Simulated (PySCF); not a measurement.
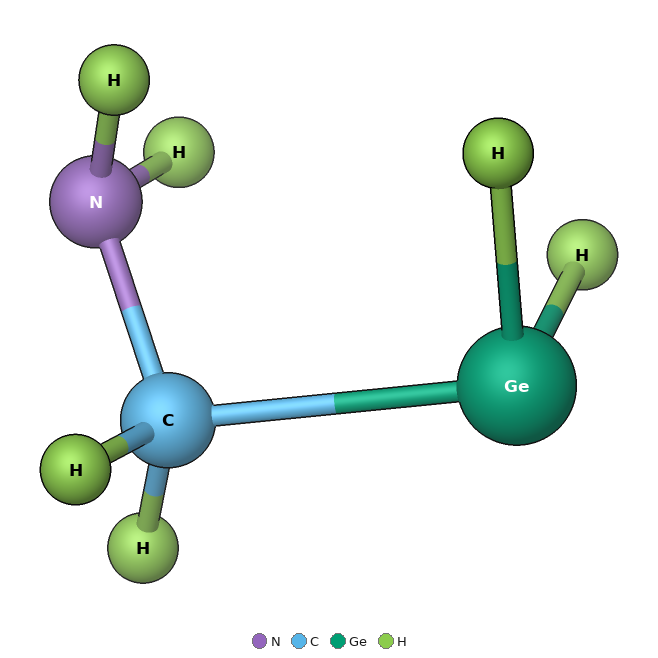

Charge 0, doublet. The computed structure is the end point of a GFN2-xTB optimisation. No frequency run is at hand to confirm it as a minimum. Level of theory: UKS B3LYP, def2-TZVP-core on Ge, pcH-1 on C H N, non-relativistic (PySCF 2.14.0).

**Estimate the ⟨S²⟩ of the determinant.**

0.755.

**What is the isotropic g value?**

2.00391.

The geometry is semi-empirical. Around Ge such bond lengths and angles can be off by a tenth of an ångström or more and by several degrees, and values that hang on the shape move with them.

Run time: the PySCF run behind this (9 atoms in its input) needed 45 s of wall time on one thread of Arm Neoverse V2, with a peak memory of 0.75 GiB. The host was shared with other jobs, which can slow a run.
